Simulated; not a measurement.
**CH$_{6}$OSi···H$_{2}$···HF: density, localisation and related maps**

```xyz
13

Si   -0.7393    0.0406   -1.0400
H    -0.2069   -1.8818    2.1578
H    -1.2479    0.6479   -2.2995
H    -1.5417   -1.1794   -0.7572
C     1.0748   -0.3083   -1.1086
H     0.1683    1.2535    1.4087
O    -0.9509    1.1393    0.2064
H     0.0899   -1.2144    2.3177
F     0.8425    1.2298    2.0691
H     1.6375    0.6050   -1.3139
H     1.4254   -0.7187   -0.1594
H     1.2920   -1.0303   -1.8999
H    -1.8435    1.4169    0.4189
```

The product side of a reaction path; geometry: PBE0-D4/def2-TZVP.

Method: RKS PBE0-D4/def2-TZVPP.

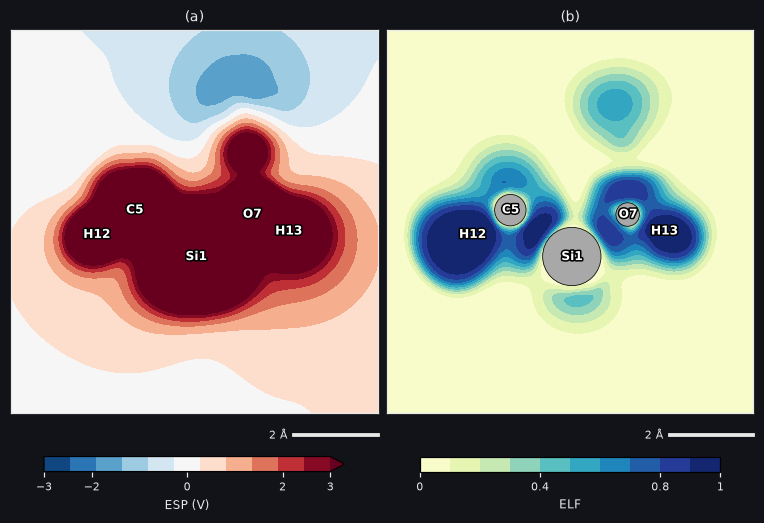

Figure 1. (a) electrostatic potential; (b) ELF on the plane of atoms Si1, O7 and H13. Grey discs cover the atomic cores in the ELF map.

Describe what can be read from this map.

Answer. The section cuts through Si, C, O and H sites.
Si–O (1.67 Å): the ELF peaks at about 0.90 between the atoms: a polar covalent bond.
C–Si (1.85 Å): the ELF peaks at about 0.95 between the atoms: a shared electron pair.
O–H (0.96 Å): the ELF climbs to about 1 towards the hydrogen, as it does in any bond to H (an ordinary covalent bond to hydrogen).
C–H (1.09 Å): the ELF climbs to about 1 towards the hydrogen; an ordinary covalent bond to hydrogen.
Outside the dense part of the complex the potential is most negative (−1.9 V) near F9, which lies off the plane.

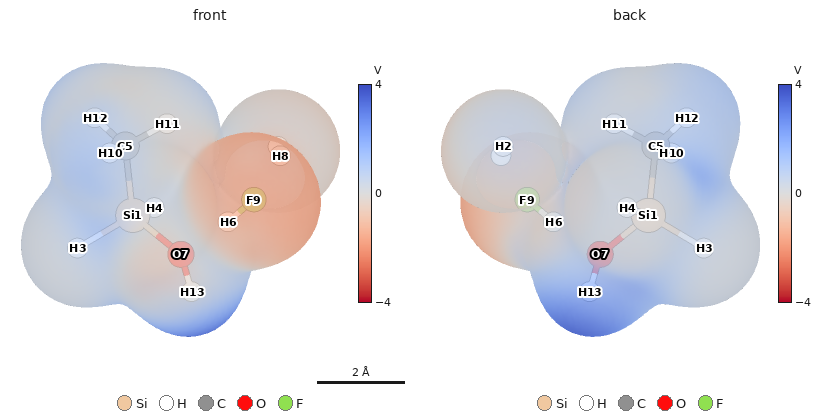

Figure 2. The electrostatic potential painted on the density surface at 0.002 e/bohr³, seen from the front and from behind; the colour scale runs from red (negative) to blue (positive).

Describe the electrostatic potential map.

Answer. The most negative region (about −1.6 V) lies over F9, the most positive (about +3.1 V) over H13.

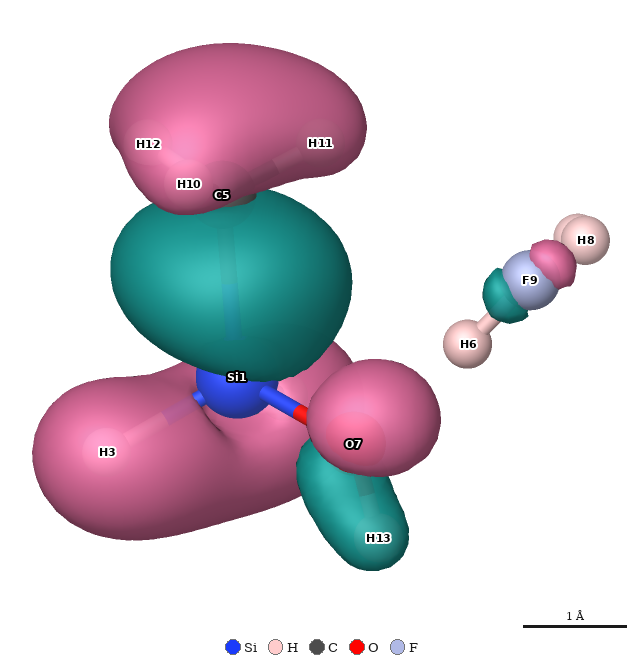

Figure 3. The HOMO−1 at ±0.1 Å⁻³ᐟ² (teal and pink are the two phases), seen at a tilt.

Where does this orbital lie, and at what energy?

Answer. It lies mainly on C5 (about 35 %), Si1 (about 30 %), H4 (about 10 %), H3 (about 10 %) and O7 (about 5 %). Its energy is −9.45 eV.

Cost: the PBE0-D4/def2-TZVPP run behind this (13 atoms in its input) took 1.7 s on 8 threads of Arm Neoverse V1. The command was `dft run in.yaml --threads 8 --pin off --events-out ev --progress --plain --max-ram 19148MiB`. The host was shared, and the program was a development build.
